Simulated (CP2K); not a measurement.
# GaClF (SMILES [F][Ga][Cl]) at PM3

What is the vertical doublet–quartet gap of GaClF at PM3? 

The calculation is run with CP2K 2026.2.

6 further runs of the same task are left out: 4 that didn't finish, 2 set aside as unsound or not needed.

## Step 1: The molecule

GaClF: 3 atoms, total charge 0, spin state doublet. As SMILES, `[F][Ga][Cl]`. Geometry: relaxed at PBE0-D4/def2-TZVP.

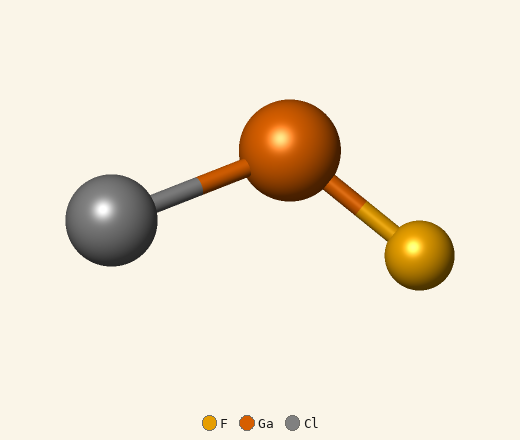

The structure, seen from a chosen angle (fluorine amber, gallium orange, chlorine grey).

## Step 2: A single-point energy at PM3

Contents of molecule.pdb:

```
HETATM    1 F    MOL A   1      -1.421   0.296  -0.755  1.00  0.00           F
HETATM    2 Ga   MOL A   1       0.066   0.650   0.112  1.00  0.00          GA
HETATM    3 Cl   MOL A   1       1.344  -1.010   0.629  1.00  0.00          CL
END
```

Contents of calc.inp:

```
&GLOBAL
 PROJECT calc
 RUN_TYPE ENERGY
 PRINT_LEVEL MEDIUM
&END GLOBAL
&FORCE_EVAL
 METHOD QUICKSTEP
 &DFT
  CHARGE 0
  MULTIPLICITY 2
  UKS T
  &QS
   METHOD PM3
   EPS_DEFAULT 1.0E-10
   &SE
    &COULOMB
     CUTOFF [angstrom] 50
     RC_RANGE [angstrom] 0
    &END COULOMB
    &EXCHANGE
     CUTOFF [angstrom] 50
     RC_RANGE [angstrom] 0
    &END EXCHANGE
   &END SE
  &END QS
  &POISSON
   PERIODIC NONE
   POISSON_SOLVER ANALYTIC
  &END POISSON
  &SCF
   SCF_GUESS ATOMIC
   EPS_SCF 1.0E-07
   MAX_SCF 150
   ADDED_MOS 8
   &DIAGONALIZATION
    ALGORITHM STANDARD
   &END DIAGONALIZATION
   &MIXING
    METHOD DIRECT_P_MIXING
    ALPHA 0.4
   &END MIXING
  &END SCF
  &PRINT
   &MOMENTS
    PERIODIC F
    REFERENCE COM
    MAX_MOMENT 1
   &END MOMENTS
   &MO ON
    ENERGIES T
    OCCUPATION_NUMBERS T
    NDIGITS 6
    &EACH
     QS_SCF 0
    &END EACH
    ADD_LAST NUMERIC
   &END MO
   &HIRSHFELD OFF
   &END HIRSHFELD
  &END PRINT
 &END DFT
 &SUBSYS
  &CELL
   ABC [angstrom] 18.8 17.7 17.4
   PERIODIC NONE
  &END CELL
  &TOPOLOGY
   COORD_FILE_NAME molecule.pdb
   COORD_FILE_FORMAT PDB
   CONN_FILE_FORMAT OFF
   &CENTER_COORDINATES
   &END CENTER_COORDINATES
  &END TOPOLOGY
 &END SUBSYS
&END FORCE_EVAL
```

The run is started by

```console
$ OMP_NUM_THREADS=1 cp2k.psmp -i calc.inp -o calc.out
```

What it wrote:

```text
CP2K| version string:                                       CP2K version 2026.2
[...]
 GLOBAL| Method name                                                        CP2K
[...]
 GLOBAL| Run type                                                         ENERGY
[...]
 *** WARNING in qs_environment.F:2191 :: More ADDED_MOs requested for beta ***
 *** spin than available.                                                  ***
 *** WARNING in qs_environment.F:2210 :: More added MOs requested than     ***
 *** available. The full set of unoccupied MOs will be used. Use           ***
 *** 'ADDED_MOS -1' to always use all available MOs and to get rid of this ***
[...]
                             - Atoms:                                          3
[...]
                             - Spherical basis functions:                     12
[...]
 Number of electrons:                                                          9
[...]
     1 P_Mix/Diag. 0.40E+00    0.0     0.54907684       -28.5263305468 -2.85E+01
[...]
    35 DIIS/Diag.  0.73E-07    0.0     0.00000010       -30.0621754926 -1.60E-13
  *** SCF run converged in    35 steps ***
  Core-core repulsion energy [eV]:                            450.22304711548787
  Core Hamiltonian energy [eV]:                             -1356.89597887961577
  Two-electron integral energy [eV]:                          177.27906974173433
  Electronic energy [eV]:                                   -1268.25644400874853
  Total energy [eV]:                                         -818.03339689326071
  Atomic reference energy [eV]:                               814.95242733903888
  Heat of formation [kcal/mol]:                               -71.04885140294584
[...]
 SE_DIPOLE| Moment [Debye]         -0.79083321      -2.91970921      -0.77834750
 SE_DIPOLE| Derivative [a.u.]       0.00000000       0.00000000       0.00000000
 ENERGY| Total FORCE_EVAL ( QS ) energy [hartree]            -30.062175492635383
[...]
```

Run time: 0.32 s. Hardware: 1 thread of Arm Neoverse V1, shared host; peak memory 0.14 GiB.

## Step 3: The quartet

molecule.pdb is that of step 2.

Contents of qs.inp:

```
&global
 project_name qs
 run_type ENERGY
 print_level MEDIUM
&end

&force_eval
 method QS
 &dft
  multiplicity 4
  uks T
  &qs
   method PM3
   eps_default 1.0E-10
   &se
    &coulomb
     cutoff [angstrom] 50
     rc_range [angstrom] 0
    &end
    &exchange
     cutoff [angstrom] 50
     rc_range [angstrom] 0
    &end
   &end
  &end
  ! isolated system
  &poisson
   periodic NONE
   poisson_solver ANALYTIC
  &end
  &scf
   scf_guess ATOMIC
   eps_scf 1.0E-07
   max_scf 150
   added_mos 8
   &diagonalization
    algorithm STANDARD
   &end
   &mixing
    method DIRECT_P_MIXING
    alpha 0.4
   &end
  &end
  &print
   &moments
    periodic F
    reference COM
    max_moment 1
   &end
   &mo ON
    energies T
    occupation_numbers T
    ndigits 6
    &each
     qs_scf 0
    &end
    add_last NUMERIC
   &end
   &hirshfeld OFF
   &end
  &end
 &end
 ! structure
 &subsys
  &cell
   abc 18.8 17.7 17.4
   periodic NONE
  &end
  &topology
   coord_file_name molecule.pdb
   coord_file_format PDB
   conn_file_format OFF
   &center_coordinates
   &end
  &end
 &end
&end
```

The run is started by

```console
$ OMP_NUM_THREADS=1 cp2k.psmp -i qs.inp -o qs.out
```

What it wrote:

```text
CP2K| version string:                                       CP2K version 2026.2
[...]
 GLOBAL| Method name                                                        CP2K
[...]
 GLOBAL| Run type                                                         ENERGY
[...]
 *** WARNING in qs_environment.F:2191 :: More ADDED_MOs requested for beta ***
 *** spin than available.                                                  ***
 *** WARNING in qs_environment.F:2210 :: More added MOs requested than     ***
 *** available. The full set of unoccupied MOs will be used. Use           ***
 *** 'ADDED_MOS -1' to always use all available MOs and to get rid of this ***
[...]
                             - Atoms:                                          3
[...]
                             - Spherical basis functions:                     12
[...]
 Number of electrons:                                                         10
[...]
     1 P_Mix/Diag. 0.40E+00    0.0     0.54907684       -28.5263305468 -2.85E+01
[...]
    43 DIIS/Diag.  0.39E-07    0.0     0.00000004       -29.9573016934 -3.20E-14
  *** SCF run converged in    43 steps ***
  Core-core repulsion energy [eV]:                            450.22304711548787
  Core Hamiltonian energy [eV]:                             -1324.93654543587968
  Two-electron integral energy [eV]:                          119.06772526757838
  Electronic energy [eV]:                                   -1265.40268280209057
  Total energy [eV]:                                         -815.17963568660264
  Atomic reference energy [eV]:                               814.95242733903888
  Heat of formation [kcal/mol]:                                -5.23954938192836
[...]
 SE_DIPOLE| Moment [Debye]         -3.31973426       1.45169905      -1.67517834
 SE_DIPOLE| Derivative [a.u.]       0.00000000       0.00000000       0.00000000
 ENERGY| Total FORCE_EVAL ( QS ) energy [hartree]            -29.957301693430548
[...]
```

It took 0.34 s on 1 thread of Arm Neoverse V1, shared host; peak memory 0.14 GiB.

## Step 4: Summary of results

Level: PM3.

```
                                        quantity           value
                           doublet: total energy    -30.06218 Eh
                          doublet: dipole moment          3.12 D
     doublet: HOMO energy (highest over α and β)       -10.37 eV
      doublet: LUMO energy (lowest over α and β)        -3.48 eV
                      doublet: heat of formation  -71.0 kcal/mol
                           quartet: total energy    -29.95730 Eh
                          quartet: dipole moment          3.99 D
     quartet: HOMO energy (highest over α and β)        -8.58 eV
      quartet: LUMO energy (lowest over α and β)        -5.43 eV
                      quartet: heat of formation   -5.2 kcal/mol
vertical energy of the quartet above the doublet        2.854 eV
```

**Reading.** At this shape the quartet lies 2.85 eV (275 kJ/mol) above the doublet.
